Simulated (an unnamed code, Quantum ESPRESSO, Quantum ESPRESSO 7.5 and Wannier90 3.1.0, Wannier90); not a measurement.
# Ballistic channels from Wannier functions: straight Sn chain, spacing 2.56 Å

Aim: a Wannier model and the conductance steps that follow from it, for this wire: straight Sn chain, spacing 2.56 Å.

Calculated with Quantum ESPRESSO 7.5 and Wannier90 3.1.0; plane-wave DFT, PBE, GBRV ultrasoft pseudopotentials (cross-check by the unnamed code with PAW datasets).

### 1. The starting structure

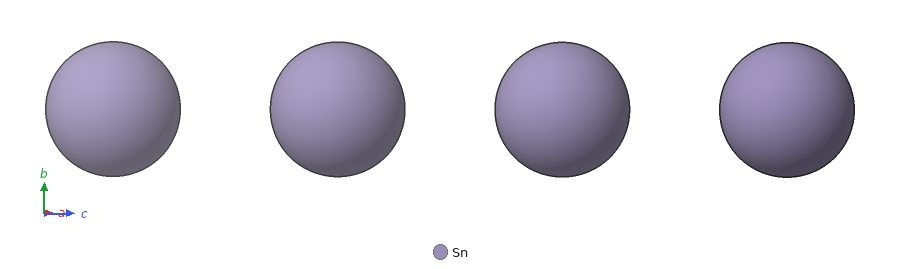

The cell as given, from the side, with the c axis across the page (tin purple). 1×1×3 cells are drawn. Some periodic images of atoms are drawn too.

The cell holds 1 atom: 1 Sn. Cell: a = 8.000 Å, b = 8.000 Å, c = 2.558 Å, α = 90.0°, β = 90.0°, γ = 90.0°. Vacuum lies along a and b. The structure's axis is c.

### 2. SCF with pw.x

Contents of scf.in:

```
&control
  prefix = 'scf'
  outdir = './out'
  pseudo_dir = './pseudo'
  calculation = 'scf'
  tprnfor = .true.
/
&system
  ibrav = 0
  nat = 1
  ntyp = 1
  ecutwfc = 34
  ecutrho = 170
  occupations = 'smearing'
  smearing = 'mv'
  degauss = 0.005
/
&electrons
  conv_thr = 1e-07
  mixing_beta = 0.4
  electron_maxstep = 120
  mixing_mode = 'local-TF'
/
ATOMIC_SPECIES
  Sn  118.7100  sn_pbe_v1.4.uspp.F.UPF
CELL_PARAMETERS angstrom
  8.00000000000000 0.00000000000000 0.00000000000000
  0.00000000000000 8.00000000000000 0.00000000000000
  0.00000000000000 0.00000000000000 2.55750000000000
ATOMIC_POSITIONS crystal
  Sn  0.000000000000 0.000000000000 0.000000000000
K_POINTS automatic
  1 1 28 0 0 0
```

Launch:

```bash
> OMP_NUM_THREADS=1 mpirun -n 2 pw.x -nk 2 -in scf.in > scf.out
```

Output:

```text
Program PWSCF v.7.5 starts
[citation notice left out]

     Parallel version (MPI & OpenMP), running on       2 processor cores
     Number of MPI processes:                 2
     Threads/MPI process:                     1

     MPI processes distributed on     1 nodes
[...]
Current dimensions of program PWSCF are:
     Max number of different atomic species (ntypx) = 10
     Max number of k-points (npk) =  40000
     Max angular momentum in pseudopotentials (lmaxx) =  4
     Message from routine setup:
     using ibrav=0 with symmetry is DISCOURAGED, use correct ibrav instead

     K-points division:     npool     =       2
     Subspace diagonalization in iterative solution of the eigenvalue problem:
     a serial algorithm will be used

     G-vector sticks info
     --------------------
     sticks:   dense  smooth     PW     G-vecs:    dense   smooth      PW
     Sum        3093    2469    761                41185    29557    5057

     Using Slab Decomposition

     bravais-lattice index     =            0
     lattice parameter (alat)  =      15.1178  a.u.
     unit-cell volume          =    1104.5674 (a.u.)^3
     number of atoms/cell      =            1
     number of atomic types    =            1
     number of electrons       =        14.00
     number of Kohn-Sham states=           11
     kinetic-energy cutoff     =      34.0000  Ry
     charge density cutoff     =     170.0000  Ry
     scf convergence threshold =      1.0E-07
     mixing beta               =       0.4000
     number of iterations used =            8  local-TF  mixing
     Exchange-correlation=  SLA  PW   PBX  PBC
                           (   1   4   3   4   0   0   0)

     celldm(1)=  15.117809  celldm(2)=   0.000000  celldm(3)=   0.000000
     celldm(4)=   0.000000  celldm(5)=   0.000000  celldm(6)=   0.000000

     crystal axes: (cart. coord. in units of alat)
               a(1) = (   1.000000   0.000000   0.000000 )
               a(2) = (   0.000000   1.000000   0.000000 )
               a(3) = (   0.000000   0.000000   0.319688 )

     reciprocal axes: (cart. coord. in units 2 pi/alat)
               b(1) = (  1.000000  0.000000  0.000000 )
               b(2) = (  0.000000  1.000000  0.000000 )
               b(3) = (  0.000000  0.000000  3.128055 )

     PseudoPot. # 1 for Sn read from file:
     ./pseudo/sn_pbe_v1.4.uspp.F.UPF
     Pseudo is Ultrasoft + core correction, Zval = 14.0
     Generated by new atomic code, or converted to UPF format
     Using radial grid of  891 points,  6 beta functions with:
                l(1) =   0
                l(2) =   0
                l(3) =   1
                l(4) =   1
                l(5) =   2
                l(6) =   2
     Q(r) pseudized with  8 coefficients,  rinner =    1.350   1.350   1.350
                                                       1.350   1.350

     atomic species   valence    mass     pseudopotential
     Sn               14.00   118.71000     Sn( 1.00)

     16 Sym. Ops., with inversion, found

   Cartesian axes

     site n.     atom                  positions (alat units)
         1        Sn     tau(   1) = (   0.0000000   0.0000000   0.0000000  )

     number of k points=    15  Marzari-Vanderbilt smearing, width (Ry)=  0.0050
                       cart. coord. in units 2pi/alat
        k(    1) = (   0.0000000   0.0000000   0.0000000), wk =   0.0714286
        k(    2) = (   0.0000000   0.0000000   0.1117162), wk =   0.1428571
        k(    3) = (   0.0000000   0.0000000   0.2234325), wk =   0.1428571
        k(    4) = (   0.0000000   0.0000000   0.3351487), wk =   0.1428571
        k(    5) = (   0.0000000   0.0000000   0.4468650), wk =   0.1428571
        k(    6) = (   0.0000000   0.0000000   0.5585812), wk =   0.1428571
        k(    7) = (   0.0000000   0.0000000   0.6702974), wk =   0.1428571
        k(    8) = (   0.0000000   0.0000000   0.7820137), wk =   0.1428571
        k(    9) = (   0.0000000   0.0000000   0.8937299), wk =   0.1428571
        k(   10) = (   0.0000000   0.0000000   1.0054462), wk =   0.1428571
[...]
k(   15) = (   0.0000000   0.0000000  -1.5640274), wk =   0.0714286

     Dense  grid:    41185 G-vectors     FFT dimensions: (  64,  64,  24)

     Smooth grid:    29557 G-vectors     FFT dimensions: (  60,  60,  18)

     Estimated max dynamical RAM per process >      90.51 MB

     Estimated total dynamical RAM >     170.97 MB

     Initial potential from superposition of free atoms

     starting charge      13.0000, renormalised to      14.0000

     negative rho (up, down):  2.647E-05 0.000E+00
     Starting wfcs are    9 randomized atomic wfcs +    2 random wfcs

     total cpu time spent up to now is        0.4 secs

     per-process dynamical memory:    30.0 Mb

     Self-consistent Calculation

     iteration #  1     ecut=    34.00 Ry     beta= 0.40
     Davidson diagonalization with overlap
     ethr =  1.00E-02,  avg # of iterations =  8.0

     negative rho (up, down):  2.565E-02 0.000E+00

     total cpu time spent up to now is        1.3 secs

     total energy              =    -159.39804363 Ry
     estimated scf accuracy    <       1.33713102 Ry

     iteration #  2     ecut=    34.00 Ry     beta= 0.40
[...]
negative rho (up, down):  1.054E-01 0.000E+00

[...]
total energy              =    -158.98178603 Ry
     estimated scf accuracy    <       0.72738332 Ry

     iteration #  3     ecut=    34.00 Ry     beta= 0.40
[...]
negative rho (up, down):  9.053E-02 0.000E+00

[...]
total energy              =    -159.13007324 Ry
     estimated scf accuracy    <       0.04306255 Ry

     iteration #  4     ecut=    34.00 Ry     beta= 0.40
[...]
negative rho (up, down):  4.860E-02 0.000E+00

[...]
total energy              =    -159.12670692 Ry
     estimated scf accuracy    <       0.01234482 Ry

     iteration #  5     ecut=    34.00 Ry     beta= 0.40
[...]
negative rho (up, down):  3.385E-02 0.000E+00

[...]
total energy              =    -159.12576912 Ry
     estimated scf accuracy    <       0.01607238 Ry

     iteration #  6     ecut=    34.00 Ry     beta= 0.40
[...]
negative rho (up, down):  4.745E-03 0.000E+00

[...]
total energy              =    -159.12508942 Ry
     estimated scf accuracy    <       0.00437695 Ry

     iteration #  7     ecut=    34.00 Ry     beta= 0.40
[...]
negative rho (up, down):  3.621E-03 0.000E+00

[...]
total energy              =    -159.12549639 Ry
     estimated scf accuracy    <       0.00004279 Ry

     iteration #  8     ecut=    34.00 Ry     beta= 0.40
[...]
negative rho (up, down):  1.593E-04 0.000E+00

[...]
total energy              =    -159.12542505 Ry
     estimated scf accuracy    <       0.00005748 Ry

     iteration #  9     ecut=    34.00 Ry     beta= 0.40
[...]
negative rho (up, down):  5.080E-06 0.000E+00

[...]
total energy              =    -159.12542037 Ry
     estimated scf accuracy    <       0.00001811 Ry

     iteration # 10     ecut=    34.00 Ry     beta= 0.40
[...]
negative rho (up, down):  1.402E-07 0.000E+00

[...]
total energy              =    -159.12541406 Ry
     estimated scf accuracy    <       0.00000606 Ry

     iteration # 11     ecut=    34.00 Ry     beta= 0.40
[...]
negative rho (up, down):  1.050E-06 0.000E+00

[...]
End of self-consistent calculation

          k = 0.0000 0.0000 0.0000 (  3733 PWs)   bands (ev):

   -24.1892 -23.2986 -23.2984 -23.0559 -23.0559 -10.8438  -3.1279  -3.1279
     1.1601   2.4156   4.0758

          k = 0.0000 0.0000 0.1117 (  3733 PWs)   bands (ev):

   -24.1723 -23.2975 -23.2975 -23.0634 -23.0634 -10.8155  -3.0927  -3.0927
     1.1884   2.4443   3.5398

          k = 0.0000 0.0000 0.2234 (  3729 PWs)   bands (ev):

   -24.1220 -23.2951 -23.2950 -23.0848 -23.0848 -10.7305  -2.9875  -2.9875
     1.2733   2.5305   3.6241

          k = 0.0000 0.0000 0.3351 (  3701 PWs)   bands (ev):

   -24.0401 -23.2904 -23.2904 -23.1190 -23.1190 -10.5879  -2.8136  -2.8136
     1.4146   2.6743   3.7647

          k = 0.0000 0.0000 0.4469 (  3705 PWs)   bands (ev):

   -23.9319 -23.2851 -23.2847 -23.1649 -23.1649 -10.3862  -2.5726  -2.5726
     1.6117   2.8755   3.9616

          k = 0.0000 0.0000 0.5586 (  3713 PWs)   bands (ev):

   -23.8012 -23.2790 -23.2781 -23.2194 -23.2194 -10.1236  -2.2673  -2.2673
     1.8629   3.1343   4.2148

[...]
the Fermi energy is    -1.9174 ev

!    total energy              =    -159.12541577 Ry
     estimated scf accuracy    <       0.00000004 Ry
     smearing contrib. (-TS)   =      -0.00021911 Ry
     internal energy E=F+TS    =    -159.12519667 Ry

     The total energy is F=E-TS. E is the sum of the following terms:
     one-electron contribution =    -193.46560474 Ry
     hartree contribution      =     100.46555135 Ry
     xc contribution           =     -42.92352720 Ry
     ewald contribution        =     -23.20161607 Ry

     convergence has been achieved in  11 iterations

     negative rho (up, down):  1.050E-06 0.000E+00

     Forces acting on atoms (cartesian axes, Ry/au):

     atom    1 type  1   force =     0.00000000    0.00000000    0.00000000

     Total force =     0.000000     Total SCF correction =     0.000000

[...]
=------------------------------------------------------------------------------=
   JOB DONE.
=------------------------------------------------------------------------------=
```

Wall time 8.3 s (2 MPI ranks of Arm Neoverse V2, shared host); peak memory 0.16 GiB; 16 s of CPU time.

Read from the output:

```
free energy  : -2165.0116 eV
Fermi energy : -1.917 eV
```

The program's own clock; routines nest. Time by routine:

| routine | wall time (s) | calls |
| --- | --- | --- |
| PWSCF | 7.74 | 1 |
| electrons | 7.18 | 1 |
| c_bands | 3.47 | 11 |
| cegterg | 3.26 | 88 |
| h_psi | 2.62 | 446 |
| fftw | 2.44 | 6800 |
| vloc_psi | 2.39 | 446 |
| mix_rho | 1.43 | 11 |
| sum_band | 1.23 | 11 |
| newd | 0.75 | 12 |
| ffts | 0.71 | 1145 |
| init_run | 0.36 | 1 |
| v_of_rho | 0.36 | 12 |
| fft | 0.17 | 165 |

The run needed 11 iterations to bring the estimated error under 1e-07 Ry.

### 3. Full uniform mesh without symmetry

Wannier90 needs the states on a whole uniform mesh, listed point by point, without symmetry.

Contents of nscf.in:

```
&control
  prefix = 'nscf'
  outdir = './out'
  pseudo_dir = './pseudo'
  calculation = 'nscf'
/
&system
  ibrav = 0
  nat = 1
  ntyp = 1
  ecutwfc = 34
  ecutrho = 170
  occupations = 'smearing'
  smearing = 'mv'
  degauss = 0.005
  nosym = .true.
  noinv = .true.
  nbnd = 17
/
&electrons
  conv_thr = 1e-09
  mixing_beta = 0.4
  electron_maxstep = 120
  mixing_mode = 'local-TF'
  diago_full_acc = .true.
/
ATOMIC_SPECIES
  Sn  118.7100  sn_pbe_v1.4.uspp.F.UPF
CELL_PARAMETERS angstrom
  8.00000000000000 0.00000000000000 0.00000000000000
  0.00000000000000 8.00000000000000 0.00000000000000
  0.00000000000000 0.00000000000000 2.55750000000000
ATOMIC_POSITIONS crystal
  Sn  0.000000000000 0.000000000000 0.000000000000
K_POINTS crystal
14
  0.0000000000 0.0000000000 0.0000000000 0.0714285714
  0.0000000000 0.0000000000 0.0714285714 0.0714285714
  0.0000000000 0.0000000000 0.1428571429 0.0714285714
  0.0000000000 0.0000000000 0.2142857143 0.0714285714
  0.0000000000 0.0000000000 0.2857142857 0.0714285714
  0.0000000000 0.0000000000 0.3571428571 0.0714285714
  0.0000000000 0.0000000000 0.4285714286 0.0714285714
  0.0000000000 0.0000000000 0.5000000000 0.0714285714
  0.0000000000 0.0000000000 0.5714285714 0.0714285714
  0.0000000000 0.0000000000 0.6428571429 0.0714285714
  0.0000000000 0.0000000000 0.7142857143 0.0714285714
  0.0000000000 0.0000000000 0.7857142857 0.0714285714
  0.0000000000 0.0000000000 0.8571428571 0.0714285714
  0.0000000000 0.0000000000 0.9285714286 0.0714285714
```

Launch:

```bash
> cp -r out/scf.save out/nscf.save
> cp out/scf.xml out/nscf.xml
> OMP_NUM_THREADS=1 mpirun -n 2 pw.x -nk 1 -in nscf.in > nscf.out
```

Output:

```text
[banner, memory and clock lines left out]
Program PWSCF v.7.5 starts
[citation notice left out]

[...]
bravais-lattice index     =            0
     lattice parameter (alat)  =      15.1178  a.u.
     unit-cell volume          =    1104.5674 (a.u.)^3
     number of atoms/cell      =            1
     number of atomic types    =            1
     number of electrons       =        14.00
     number of Kohn-Sham states=           17
     kinetic-energy cutoff     =      34.0000  Ry
     charge density cutoff     =     170.0000  Ry
     Exchange-correlation=  SLA  PW   PBX  PBC
                           (   1   4   3   4   0   0   0)

[...]
PseudoPot. # 1 for Sn read from file:
     ./pseudo/sn_pbe_v1.4.uspp.F.UPF
     Pseudo is Ultrasoft + core correction, Zval = 14.0
     Generated by new atomic code, or converted to UPF format
     Using radial grid of  891 points,  6 beta functions with:
                l(1) =   0
                l(2) =   0
                l(3) =   1
                l(4) =   1
                l(5) =   2
                l(6) =   2
     Q(r) pseudized with  8 coefficients,  rinner =    1.350   1.350   1.350
                                                       1.350   1.350

     atomic species   valence    mass     pseudopotential
     Sn               14.00   118.71000     Sn( 1.00)

     No symmetry found

[...]
number of k points=    14  Marzari-Vanderbilt smearing, width (Ry)=  0.0050
[...]
Dense  grid:    41185 G-vectors     FFT dimensions: (  64,  64,  24)

     Smooth grid:    29557 G-vectors     FFT dimensions: (  60,  60,  18)

     The potential is recalculated from file :
     ./out/nscf.save/charge-density

     negative rho (up, down):  1.050E-06 0.000E+00
     Starting wfcs are    9 randomized atomic wfcs +    8 random wfcs

     Band Structure Calculation
     Davidson diagonalization with overlap

     ethr =  7.14E-12,  avg # of iterations = 56.7

     End of band structure calculation

          k = 0.0000 0.0000 0.0000 (  3733 PWs)   bands (ev):

   -24.1865 -23.2958 -23.2955 -23.0530 -23.0530 -10.8431  -3.1276  -3.1276
     1.1613   2.4134   3.5119   4.0761   4.0761   4.6863   6.7132   6.7132
     7.2676

          k = 0.0000 0.0000 0.2234 (  3729 PWs)   bands (ev):

   -24.1193 -23.2923 -23.2922 -23.0819 -23.0819 -10.7298  -2.9872  -2.9872
     1.2745   2.5284   3.6243   4.1969   4.1969   4.7963   6.8372   6.8372
     7.3756

[...]
the Fermi energy is    -1.9170 ev
     (compare with:    -1.9174 eV, computed in scf)

[...]
```

Wall time 6.7 s (2 MPI ranks); peak memory 0.1 GiB.

The program's own clock; routines nest. Time by routine:

| routine | wall time (s) | calls |
| --- | --- | --- |
| PWSCF | 6.19 | 1 |
| electrons | 5.95 | 1 |
| c_bands | 5.95 | 1 |
| cegterg | 5.78 | 45 |
| h_psi | 4.27 | 853 |
| vloc_psi | 3.99 | 853 |
| fftw | 3.63 | 15668 |
| cdiaghg | 0.22 | 808 |
| init_run | 0.16 | 1 |
| h_psi:calbec | 0.14 | 853 |
| calbec | 0.14 | 853 |
| s_psi | 0.12 | 853 |
| add_vuspsi | 0.12 | 853 |
| hinit0 | 0.06 | 1 |

(Continued in part 2 of 4.)

[Logs are printed without paths, hosts, clocks, repeated set-up lines and the standing remarks that a program may print on its own settings, such as how far it seeks lower states.]

[Hosts, paths, dates, database ids (printed as entryN), source tags and the programs' standing remarks are cut or masked in the printed files.]

[Maps of the electrostatic potential energy from the unnamed code leave out the sawtooth potential of an applied field or a dipole correction, so their vacuum need not be flat; planar profiles and work functions include it.]
